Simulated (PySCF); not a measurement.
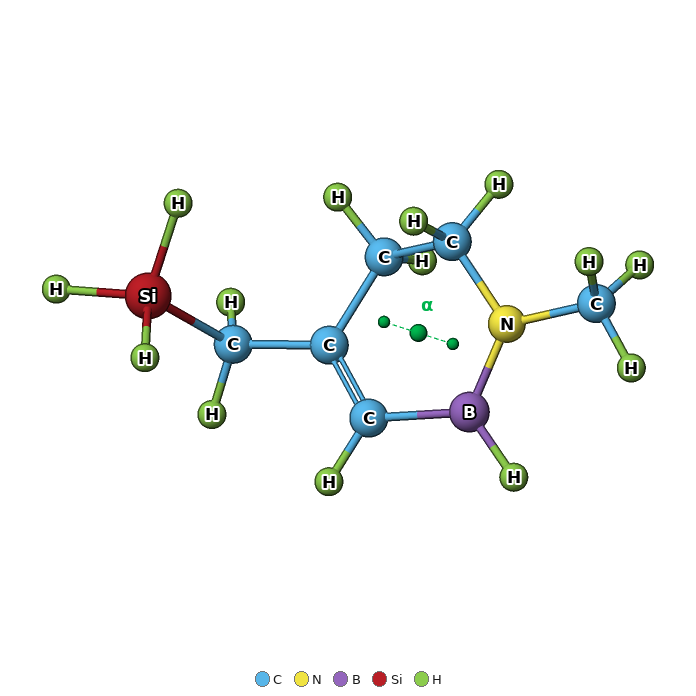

The small points mark where nucleus-independent chemical shifts (NICS) were computed: at the centre of each lettered ring and 1 Å above and below it. The geometry was computed by an optimisation with GFN2-xTB. No frequency run is at hand to confirm it as a minimum. Method: GIAO PBE0/pcSseg-1 NMR shielding, non-relativistic, gas phase (PySCF 2.14.0).

Give NICS(0), NICS(1) and the out-of-plane component NICS(1)zz for each ring (means of the two sides).

| ring | members | NICS(0) | NICS(1) | NICS(1)zz |
| --- | --- | --- | --- | --- |
| α | C4BN | 0.0 | −1.9 | 2.1 |

Values in ppm.

### What do the values say about the ring currents?

Ring α: weak, as in a non-aromatic ring. NICS is one index among several.

The geometry is semi-empirical. Around B, Si such bond lengths and angles can be off by a tenth of an ångström or more and by several degrees, and values that hang on the shape move with them.

Run time: the PBE0/pcSseg-1 NMR shielding run behind this (23 atoms in its input) took 2 min of wall time on one thread of Arm Neoverse N1, with a peak memory of 1 GiB. The host was shared, so the time is rough.
